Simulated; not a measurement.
# Band structures of P, As and Sb

P, As and Sb in single layers of one structure, each calculated with the PBE functional. They differ in one element alone, P, As and Sb, which stand in one column of the periodic table. Each panel has its zero at its own valence-band top.

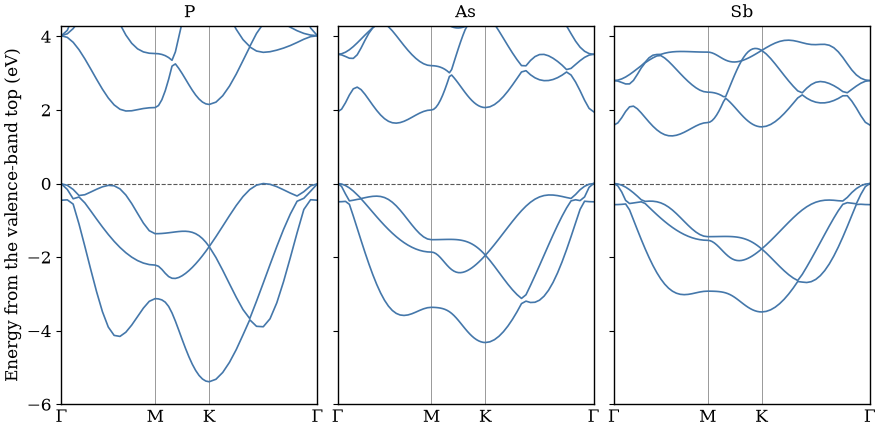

| compound | a (Å) | gap on the path (eV) | kind | valence top | conduction bottom |
| --- | --- | --- | --- | --- | --- |
| P | 3.25 | 1.97 | indirect | between Γ and K (about 50 % of the way from Γ) | between M and Γ (about 31 % of the way from M) |
| As | 3.61 | 1.64 | indirect | Γ | between M and Γ (about 37 % of the way from M) |
| Sb | 4.12 | 1.29 | indirect | Γ | between M and Γ (about 38 % of the way from M) |

From P to Sb the gap falls at each step, from 1.97 to 1.29 eV. All three gaps are indirect on this path. Spin–orbit coupling is left out, which matters most for the heaviest of them.

Measured cost of the runs behind these results (SCF, bands and DOS, 2 atoms, cutoff 420 eV), on shared hosts:

| level | formula | k-mesh | hardware | wall time |
| --- | --- | --- | --- | --- |
| PBE-D3(BJ) | P | 18×18×1 | 2 threads of Arm Neoverse V2 | 4.7 s |
| PBE | As | 12×12×1 | 2 threads of AMD EPYC 7R43 (Zen 3) | 18 s |
| PBE | Sb | 12×12×1 | 2 threads of Arm Neoverse N1 | 39 s |
